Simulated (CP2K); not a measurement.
# C3H7FSi (SMILES C=C[SiH](C)F), step by step, part 2 of 3

CP2K 2026.2. The steps go on from the part before.

**3. A structure relaxation at GFN1-xTB (run 2)**

The input, molecule.inp:

```
&FORCE_EVAL
  METHOD Quickstep
  &DFT
    &QS
      METHOD XTB
      EPS_DEFAULT 1.0E-10
      &XTB
        GFN_TYPE TBLITE
        &TBLITE
          METHOD GFN1
        &END TBLITE
        CHECK_ATOMIC_CHARGES F
      &END XTB
    &END QS
    ! isolated system
    &POISSON
      PERIODIC NONE
      POISSON_SOLVER ANALYTIC
    &END POISSON
    &SCF
      SCF_GUESS ATOMIC
      EPS_SCF 1.0E-07
      MAX_SCF 150
      ADDED_MOS 8
      &DIAGONALIZATION
        ALGORITHM STANDARD
      &END DIAGONALIZATION
      &MIXING
        METHOD DIRECT_P_MIXING
        ALPHA 0.4
      &END MIXING
      &SMEAR ON
        METHOD FERMI_DIRAC
        ELECTRONIC_TEMPERATURE [K] 300
      &END SMEAR
    &END SCF
    &PRINT
      &MOMENTS
        PERIODIC F
        REFERENCE COM
        MAX_MOMENT 1
      &END MOMENTS
      &MULLIKEN OFF
      &END MULLIKEN
      &HIRSHFELD OFF
      &END HIRSHFELD
    &END PRINT
  &END DFT
  ! atoms, cell and kinds
  &SUBSYS
    &CELL
      ABC 13 11.7 12.4
      PERIODIC NONE
    &END CELL
    &COORD
      C     -1.331064     0.305263    -1.713863
      C     -1.161100     0.480700    -0.397200
      Si     0.437300     0.720200     0.409100
      C      1.769200    -0.567800    -0.058300
      F      1.036100     2.136100    -0.070900
      H     -0.584951     0.206250    -2.415090
      H     -2.374318     0.137965    -2.051253
      H     -1.975353     0.535632     0.333697
      H      0.295600     0.760500     1.938300
      H      2.666500    -0.395800     0.443500
      H      1.347900    -1.574100     0.269900
      H      1.873000    -0.587500    -1.120600
    &END COORD
    &TOPOLOGY
      &CENTER_COORDINATES
      &END CENTER_COORDINATES
    &END TOPOLOGY
  &END SUBSYS
&END FORCE_EVAL
! ionic moves
&MOTION
  &GEO_OPT
    OPTIMIZER BFGS
    MAX_ITER 100
    MAX_FORCE 4.5E-04
    RMS_FORCE 3.0E-04
  &END GEO_OPT
  &PRINT
    &TRAJECTORY
      &EACH
        GEO_OPT 1
      &END EACH
    &END TRAJECTORY
    &FORCES ON
      &EACH
        GEO_OPT 1
      &END EACH
    &END FORCES
    &RESTART OFF
    &END RESTART
    &RESTART_HISTORY OFF
    &END RESTART_HISTORY
  &END PRINT
&END MOTION
&GLOBAL
  PROJECT molecule
  RUN_TYPE GEO_OPT
  PRINT_LEVEL LOW
&END GLOBAL
```

Launch:

```sh
$ OMP_NUM_THREADS=1 cp2k.psmp -i molecule.inp > molecule.out 2>&1
```

Standard output:

```text
CP2K| version string:                                       CP2K version 2026.2
 CP2K| Input file name                                              molecule.inp

 GLOBAL| Basis set file name                                           BASIS_SET
 GLOBAL| Potential file name                                           POTENTIAL
 GLOBAL| Coordinate file name                                      __STD_INPUT__
 GLOBAL| Method name                                                        CP2K
 GLOBAL| Project name                                                   molecule
 GLOBAL| Run type                                                        GEO_OPT
 GLOBAL| FFT library                                                       FFTW3
 GLOBAL| Diagonalization library                                       ScaLAPACK
 GLOBAL| Global print level                                                  LOW
 GLOBAL| Total number of message passing processes                             1
 GLOBAL| Number of threads for this process                                    1
 GLOBAL| CPU model name                                                  UNKNOWN

 GENERATE|  Preliminary Number of Bonds generated:                             0
 GENERATE|  Achieved consistency in connectivity generation.

                  #####   #####        #     #   #     #       #
                 #     # #     #      #    ##### #     #   # #####  ####
                 #     # #           #       #   ###   #       #   #    #
                 #     #  #####     #        #   #  #  #   #   #   ######
                 #   # #       #   #         #   #   # #   #   #   #
                 #    #  #     #  #          #   #  #  # # #   #    #   #
                  #### #  #####  #           #   ###   ##  #   #     ###

                                   GFN1-xTB
                                 Version 0.0

 TOTAL NUMBERS AND MAXIMUM NUMBERS

  Total number of            - Atomic kinds:                                   4
                             - Atoms:                                         12
                             - Shell sets:                                    25
                             - Shells:                                        25
                             - Primitive Cartesian functions:                141
                             - Cartesian basis functions:                     40
                             - Spherical basis functions:                     39

  Maximum angular momentum of the orbital basis functions:                     2

 SCF PARAMETERS         Density guess:                                    ATOMIC
                        --------------------------------------------------------
                        max_scf:                                             150
                        max_scf_history:                                       0
                        max_diis:                                              4
                        --------------------------------------------------------
                        eps_scf:                                        1.00E-07
                        eps_scf_history:                                0.00E+00
                        eps_diis:                                       1.00E-01
                        eps_eigval:                                     1.00E-05
                        --------------------------------------------------------
                        level_shift [a.u.]:                             0.000000
                        added MOs                                        24    0
                        --------------------------------------------------------
                        Mixing method:                           DIRECT_P_MIXING
                        --------------------------------------------------------
                        Smear method:                                FERMI_DIRAC
                        Electronic temperature [K]:                        300.0
                        Electronic temperature [a.u.]:                  9.50E-04
                        Accuracy threshold:                             1.00E-10
                        --------------------------------------------------------
                        No outer SCF

 BFGS| Use rational function optimization for step estimation:                NO
 BFGS| Use model Hessian for initial guess:                                  YES
 BFGS| Restart Hessian:                                                       NO
 BFGS| Trust radius:                                                       0.472

 *******************************************************************************
 ***                     STARTING GEOMETRY OPTIMIZATION                      ***
 ***                                   BFGS                                  ***
 *******************************************************************************

 Extrapolation method: initial_guess

 Number of electrons:                                                         30
 Number of occupied orbitals:                                                 15
 Number of molecular orbitals:                                                39

 Number of orbital functions:                                                 39
 Number of independent orbital functions:                                     39

 SCF WAVEFUNCTION OPTIMIZATION

[... 27 lines left out ...]
  Fermi energy:                                                -0.30930239866870
[... 35 lines left out ...]
  Step     Update method      Time    Convergence         Total energy    Change
[... 24 lines left out ...]
  Total energy:                                               -17.15612213629666
[... 24 lines left out ...]
 OPT| Maximum step size is converged                                          NO
[... 45 lines left out ...]
  Core Hamiltonian energy:                                    -17.35912977585231
[... 11 lines left out ...]
 TB_DIPOLE| Dipole type                                             non-periodic
[... 25 lines left out ...]
 OPT| RMS step size is converged                                              NO
[... 43 lines left out ...]
  Electrostatic energy:                                         0.01331802529443
[... 11 lines left out ...]
 TB_DIPOLE| Moment [a.u.]          -0.13951606      -0.60294627       0.06437550
[... 27 lines left out ...]
 OPT| Maximum gradient is converged                                           NO
[... 40 lines left out ...]
  Non-self consistent dispersion energy:                       -0.00390695345610
[... 11 lines left out ...]
 TB_DIPOLE| Derivative [a.u.]       0.00000000       0.00000000       0.00000000
[... 29 lines left out ...]
 OPT| RMS gradient is converged                                               NO
[... 39 lines left out ...]
  Fermi energy:                                                -0.30035208796594
[... 25 lines left out ...]
 OPT| Convergence limit for maximum step size                       0.0030000000
[... 42 lines left out ...]
  *** SCF run converged in     8 steps ***
[... 11 lines left out ...]
  Total energy (extrapolated to T->0):                        -17.15957496066943
[... 26 lines left out ...]
 OPT| Convergence limit for RMS step size                           0.0015000000
[... 42 lines left out ...]
  Repulsive potential energy:                                   0.18929535098348
[... 11 lines left out ...]
 TB_DIPOLE| Ref. Point [Bohr]      12.52506550      11.83985006      11.85610753
[... 27 lines left out ...]
 OPT| Convergence limit for maximum gradient                        0.0004500000
[... 40 lines left out ...]
  Self-consistent dispersion energy:                            0.00000000000000
[... 11 lines left out ...]
 TB_DIPOLE| Moment [Debye]         -0.38529013      -1.50136005       0.16558584
[... 29 lines left out ...]
 OPT| Convergence limit for RMS gradient                            0.0003000000
[... 38 lines left out ...]
  Electronic entropic energy:                                  -0.00000000000000
[... 16 lines left out ...]
 OPT| Total energy [hartree]                                      -17.1596121943
[... 41 lines left out ...]
  Step     Update method      Time    Convergence         Total energy    Change
[... 21 lines left out ...]
  Total energy:                                               -17.15961448998802
[... 24 lines left out ...]
 OPT| Maximum step size is converged                                          NO
[... 43 lines left out ...]
  Core Hamiltonian energy:                                    -17.35830406372699
[... 11 lines left out ...]
 TB_DIPOLE| Dipole type                                             non-periodic
[... 25 lines left out ...]
 OPT| RMS step size is converged                                              NO
[... 41 lines left out ...]
  Electrostatic energy:                                         0.01332298579131
[... 11 lines left out ...]
 TB_DIPOLE| Moment [a.u.]          -0.14671773      -0.59232627       0.06809723
[... 27 lines left out ...]
 OPT| Maximum gradient is converged                                          YES
[... 39 lines left out ...]
  Non-self consistent dispersion energy:                       -0.00390485161613
[... 11 lines left out ...]
 TB_DIPOLE| Derivative [a.u.]       0.00000000       0.00000000       0.00000000
[... 29 lines left out ...]
 OPT| RMS gradient is converged                                              YES
[... 37 lines left out ...]
  Fermi energy:                                                -0.30051429015877

  Total energy:                                               -17.15961883314226
  Total energy (extrapolated to T->0):                        -17.15961883314226

 TB_DIPOLE| Dipole type                                             non-periodic
 TB_DIPOLE| Ref. Point [Bohr]      12.51994820      11.82932174      11.85274693
 TB_DIPOLE| Moment [a.u.]          -0.14621875      -0.59206232       0.06876968
 TB_DIPOLE| Moment [Debye]         -0.37165097      -1.50487217       0.17479507
 TB_DIPOLE| Derivative [a.u.]       0.00000000       0.00000000       0.00000000

 ENERGY| Total FORCE_EVAL ( QS ) energy [hartree]            -17.159618833142261

 OPT| **************************************************************************
 OPT| Step number                                                             14
 OPT| Optimization method                                                   BFGS
 OPT| Total energy [hartree]                                      -17.1596188331
 OPT| Effective energy change [hartree]                            -0.0000005064
 OPT| Predicted energy change [hartree]                            -0.0000003597
 OPT| Scaling factor                                                0.0000000000
 OPT| Step size                                                     0.0029423757
 OPT| Trust radius                                                  0.4724315332
 OPT| Decrease in energy                                                     YES
 OPT| Used time [s]                                                        0.038
 OPT|
 OPT| Maximum step size                                             0.0029423757
 OPT| Convergence limit for maximum step size                       0.0030000000
 OPT| Maximum step size is converged                                         YES
 OPT|
 OPT| RMS step size                                                 0.0010123524
 OPT| Convergence limit for RMS step size                           0.0015000000
 OPT| RMS step size is converged                                             YES
 OPT|
 OPT| Maximum gradient                                              0.0000803849
 OPT| Convergence limit for maximum gradient                        0.0004500000
 OPT| Maximum gradient is converged                                          YES
 OPT|
 OPT| RMS gradient                                                  0.0000363235
 OPT| Convergence limit for RMS gradient                            0.0003000000
 OPT| RMS gradient is converged                                              YES
 OPT| **************************************************************************
 OPT| Estimated peak process memory after this step [MiB]                    144

 *******************************************************************************
 ***                    GEOMETRY OPTIMIZATION COMPLETED                      ***
 *******************************************************************************

 write_final_structure: Optimization converged, writing XYZ file gladly:
  molecule-FINAL-1_14.xyz

 write_final_structure: Optimization converged, writing CIF file gladly:
  molecule-FINAL-1_14.cif

 write_final_structure: Done!

                    Reevaluating energy at the minimum

 Extrapolation method: ASPC

 Number of electrons:                                                         30
 Number of occupied orbitals:                                                 15
 Number of molecular orbitals:                                                39

 Number of orbital functions:                                                 39
 Number of independent orbital functions:                                     39

 SCF WAVEFUNCTION OPTIMIZATION

  Step     Update method      Time    Convergence         Total energy    Change
  ------------------------------------------------------------------------------
     1 TBLite/Diag 0.40E+00    0.0     0.00000004       -17.1596188331 -1.72E+01

  *** SCF run converged in     1 steps ***

  Core Hamiltonian energy:                                    -17.35833679179142
  Repulsive potential energy:                                   0.18929988190445
  Electrostatic energy:                                         0.01332292505022
  Self-consistent dispersion energy:                            0.00000000000000
  Non-self consistent dispersion energy:                       -0.00390484830552
  Correction for halogen bonding:                               0.00000000000000
  Electronic entropic energy:                                  -0.00000000000000
  Fermi energy:                                                -0.30051427801385

  Total energy:                                               -17.15961883314226
  Total energy (extrapolated to T->0):                        -17.15961883314226

 TB_DIPOLE| Dipole type                                             non-periodic
 TB_DIPOLE| Ref. Point [Bohr]      12.51994820      11.82932174      11.85274693
 TB_DIPOLE| Moment [a.u.]          -0.14621894      -0.59206218       0.06876952
 TB_DIPOLE| Moment [Debye]         -0.37165145      -1.50487181       0.17479467
 TB_DIPOLE| Derivative [a.u.]       0.00000000       0.00000000       0.00000000

 ENERGY| Total FORCE_EVAL ( QS ) energy [hartree]            -17.159618833142261

 MEMORY| Estimated peak process memory [MiB]                                 144

 -------------------------------------------------------------------------------
 -                                                                             -
 -                                T I M I N G                                  -
 -                                                                             -
 -------------------------------------------------------------------------------
 SUBROUTINE                       CALLS  ASD         SELF TIME        TOTAL TIME
                                MAXIMUM       AVERAGE  MAXIMUM  AVERAGE  MAXIMUM
 CP2K                                 1  1.0    0.004    0.004    0.652    0.652
 cp_geo_opt                           1  2.0    0.000    0.000    0.640    0.640
 geoopt_bfgs                          1  3.0    0.004    0.004    0.640    0.640
 cp_eval_at                          16  4.0    0.003    0.003    0.624    0.624
 qs_forces                           15  5.0    0.002    0.002    0.609    0.609
 qs_energies                         16  5.9    0.001    0.001    0.499    0.499
 scf_env_do_scf                      16  6.9    0.001    0.001    0.358    0.358
 scf_env_do_scf_inner_loop          138  8.0    0.021    0.021    0.357    0.357
 qs_scf_new_mos                     138  9.0    0.002    0.002    0.286    0.286
 cp_dbcsr_plus_fm_fm_t              169 10.8    0.003    0.003    0.169    0.169
 calculate_dm_sparse                154 10.0    0.001    0.001    0.156    0.156
 dbcsr_multiply_generic             234 12.0    0.010    0.010    0.155    0.155
 init_scf_run                        16  6.9    0.000    0.000    0.091    0.091
 scf_env_initial_rho_setup           16  7.9    0.000    0.000    0.086    0.086
 build_tblite_matrices               31  7.0    0.053    0.053    0.086    0.086
 -------------------------------------------------------------------------------

 -------------------------------------------------------------------------------
```

It took 1.1 s on 1 thread of Arm Neoverse N1, shared host; peak memory 0.14 GiB.

The path in brief:

```
step  energy from the first frame kept (eV)  largest force (eV/Å)
   1                                 0.0000                1.5222
   2                                -0.0730                0.3958
   3                                -0.0873                0.1938
   4                                -0.0920                0.1176
   5                                -0.0937                0.0443
   6                                -0.0940                0.0385
   7                                -0.0945                0.0421
   8                                -0.0948                0.0323
   9                                -0.0950                0.0176
  10                                -0.0950                0.0117
  11                                -0.0951                0.0144
  12                                -0.0951                0.0116
  13                                -0.0951                0.0082
  14                                -0.0952                0.0048
  15                                -0.0952                0.0048
```

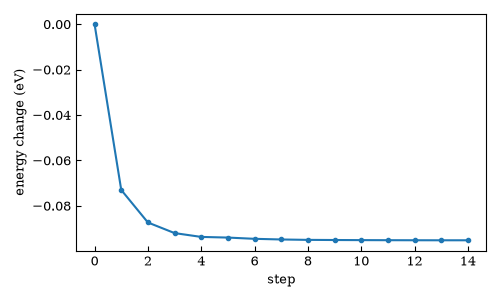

Energy along the run.

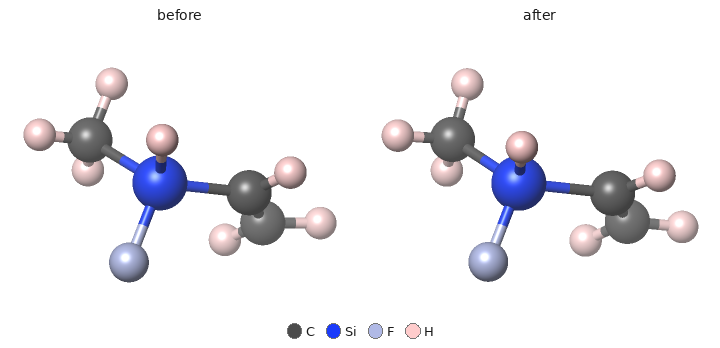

Before and after, at one scale.

After the run. Bond lengths: C1–C2 1.337 Å, C2–Si3 1.891 Å, Si3–C4 1.903 Å, Si3–F5 1.592 Å, C1–H6 1.084 Å, C1–H7 1.085 Å, C2–H8 1.093 Å, Si3–H9 1.448 Å, C4–H10 1.096 Å, C4–H11 1.094 Å, C4–H12 1.097 Å. Some angles: C1–C2–Si3 125.0°, C2–Si3–C4 112.7°, C2–Si3–F5 108.2°, C4–Si3–F5 106.6°, C1–C2–H8 115.5°, Si3–C2–H8 119.5°, C2–C1–H6 122.7°, C2–C1–H7 122.7°, C2–Si3–H9 110.7°, C4–Si3–H9 113.1°.

(Part 2 of 3 ends here.)
